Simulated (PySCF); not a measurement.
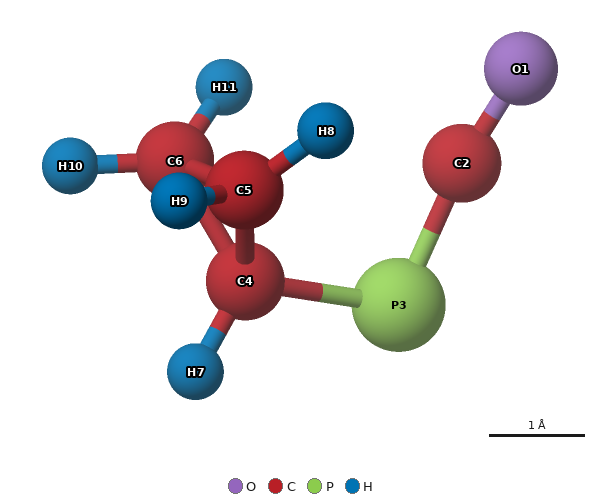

**Figure 1.** The input geometry (ball-and-stick view, seen at a tilt; atoms are numbered from 1 in the order of the input). Bond lengths as drawn: C–C 1.48 to 1.55 Å, C–H 1.09 to 1.14 Å, C–O 1.20 Å and C–P 1.65 to 1.85 Å.

Run report: C4H5OP, excited-state calculation

- system: C4H5OP
- method: TDDFT B3LYP/def2-SVPD, vertical, gas phase, core orbitals frozen in the response (PySCF 2.14.0)

The geometry comes from this level: GFN2-xTB, normal-mode sample at 300 K. It belongs to a series of runs on one base structure; here: normal-mode sample 0 at 300 K.

### Input
```
{"job": {"kind": "uv", "xc": "B3LYP", "basis": "def2-SVPD", "nstates": 5, "ntriplets": 2}, "charge": 0, "multiplicity": 1}
O      2.807019     1.041442    -0.060988
C      2.175633     0.023957     0.012891
P      1.430587    -1.422472     0.314479
C     -0.342155    -0.908875     0.170935
C     -0.695317     0.534557     0.627833
C     -0.802415     0.082066    -0.823752
H     -1.026991    -1.693126     0.550269
H      0.042220     1.318223     0.936117
H     -1.670260     0.803401     1.039678
H     -1.846700    -0.012103    -1.189810
H      0.043373     0.464903    -1.490566
```

The first line tells a small driver script what to run in PySCF; the rest is the geometry in Å.

Command:
```bash
OMP_NUM_THREADS=1 python <driver script> task.json out
```

### The program's output
```
coarse grid: 10160 points
cycle   1  E = -571.5077079555  dE =  7.475e-01  |g| = 6.584e-01  |ddm| = 5.114e+00
cycle   2  E = -570.9483368465  dE =  5.594e-01  |g| = 1.793e+00  |ddm| = 1.838e+00
cycle   3  E = -571.5825989170  dE = -6.343e-01  |g| = 2.366e-01  |ddm| = 1.368e+00
cycle   4  E = -571.5954736085  dE = -1.287e-02  |g| = 1.196e-01  |ddm| = 4.672e-01
cycle   5  E = -571.5994913777  dE = -4.018e-03  |g| = 4.130e-02  |ddm| = 2.151e-01
cycle   6  E = -571.5999629514  dE = -4.716e-04  |g| = 8.745e-03  |ddm| = 6.846e-02
cycle   7  E = -571.5999855284  dE = -2.258e-05  |g| = 2.015e-03  |ddm| = 1.812e-02
cycle   8  E = -571.5999866837  dE = -1.155e-06  |g| = 5.502e-04  |ddm| = 4.954e-03
final grid: 94832 points
cycle   9  E = -571.6872955271  dE = -3.029e-05  |g| = 3.571e-03  |ddm| = 9.360e-02
cycle  10  E = -571.6872848714  dE =  1.066e-05  |g| = 7.689e-03  |ddm| = 1.218e-02
cycle  11  E = -571.6872982095  dE = -1.334e-05  |g| = 1.604e-03  |ddm| = 7.902e-03
cycle  12  E = -571.6872987893  dE = -5.798e-07  |g| = 2.108e-04  |ddm| = 1.752e-03
cycle  13  E = -571.6872988003  dE = -1.106e-08  |g| = 9.072e-05  |ddm| = 6.489e-04
cycle  14  E = -571.6872988026  dE = -2.238e-09  |g| = 4.626e-05  |ddm| = 2.078e-04
cycle  15  E = -571.6872988032  dE = -6.487e-10  |g| = 1.077e-05  |ddm| = 7.413e-05
```

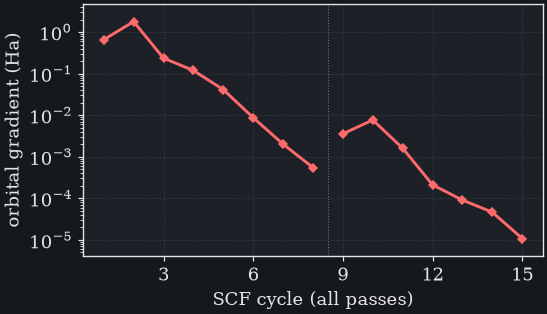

**Figure 2.** Convergence of the self-consistent field: orbital gradient against the SCF cycle. The dotted line marks the change from a coarse to the final integration grid. The first 8 cycles use a coarse grid, the final grid takes over at cycle 9, and the field converges after 15 cycles in all.

```
converged SCF energy = -571.6872988032

Static polarisability (au): isotropic 74.390, principal 59.875 75.460 87.835

Singlet excitations
state   eV       nm        f      main configurations
  1   2.3976    517.1   0.00050   H->L 0.99
  2   4.3284    286.4   0.00165   H-1->L 0.67, H->L+1 0.32
  3   5.1351    241.4   0.03504   H-2->L 0.44, H->L+1 0.31, H-1->L 0.22
  4   5.8714    211.2   0.02221   H-1->L+1 0.44, H->L+2 0.30, H-2->L 0.13
  5   5.9222    209.4   0.02288   H->L+2 0.49, H-1->L+1 0.43

Triplet excitations (Tamm-Dancoff, eV): 2.0265 3.1583
```

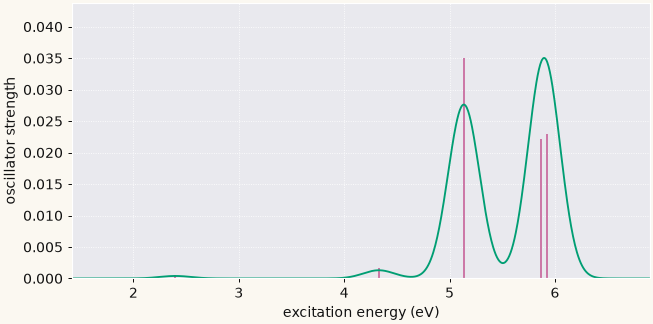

**Figure 3.** Computed excitations as sticks (degenerate states added up, dark ones marked on the axis), with a Gaussian envelope of 0.35 eV full width at half maximum, scaled to the tallest. Of the 5 states the lowest lies at 2.40 eV (f = 0.001); the strongest line is at 5.14 eV, or 241 nm (f = 0.035).

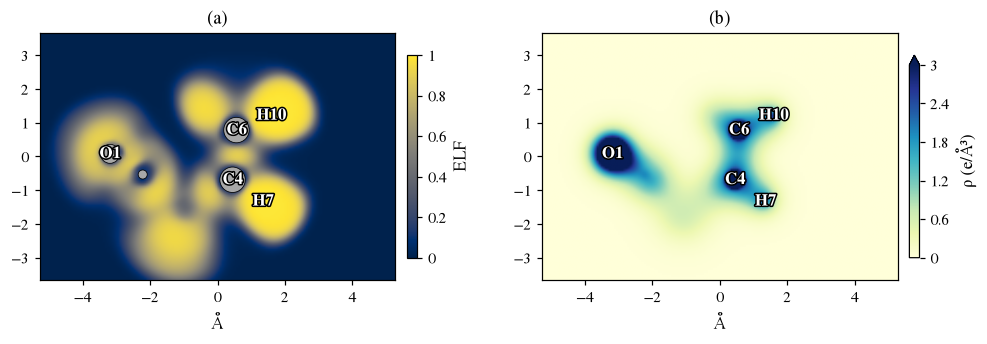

**Figure 4.** (a) ELF; (b) electron density on the plane of atoms C4, C6 and H10. Grey discs, where drawn, cover atomic cores. The plane passes through O, C and H nuclei. C–H (1.11 Å): ρ at the midpoint is about 1.9 e/Å³; the ELF climbs to about 1 towards the hydrogen, as it does in any bond to H; a covalent bond by its length.

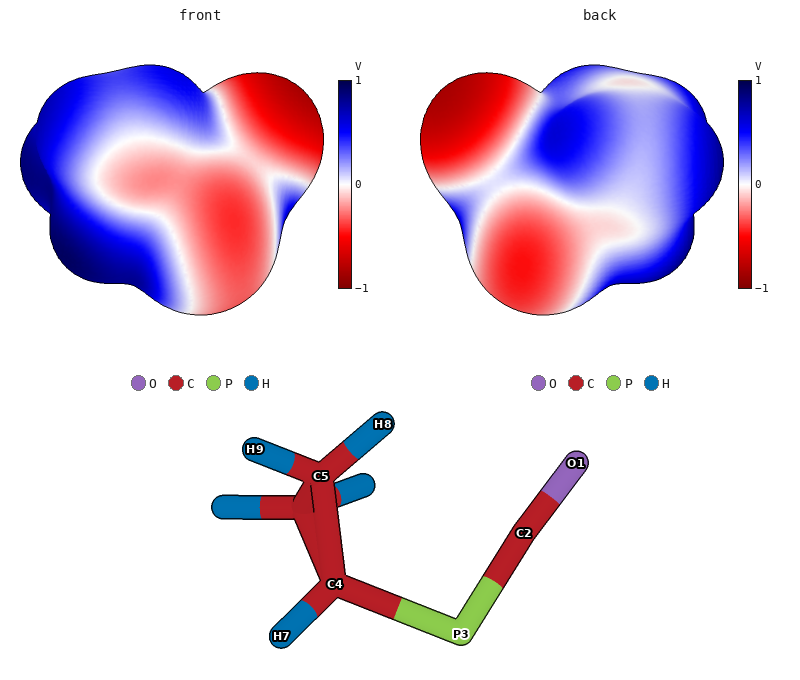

**Figure 5.** The electrostatic potential painted on the density surface at 0.001 e/bohr³, seen face on and from behind; red is negative and blue positive. The bare structure is drawn below in the same view. Its dipole moment is 2.38 D.

### Summary

```json
{"quantity": "outcome", "value": "converged"}
{"quantity": "total energy", "value": "−571.687299 hartree"}
{"quantity": "HOMO", "value": "−6.31 eV"}
{"quantity": "LUMO", "value": "−2.44 eV"}
{"quantity": "dipole moment", "value": "2.38 D"}
{"quantity": "mean polarisability", "value": "74.39 a.u."}
{"quantity": "lowest singlet excitation", "value": "2.40 eV"}
{"quantity": "hardware", "value": "1 CPU thread, shared host"}
{"quantity": "wall time", "value": "17 s"}
{"quantity": "peak memory", "value": "0.73 GiB"}
```

Hardware used: one thread of Arm Neoverse V1. The machine was shared with other jobs.
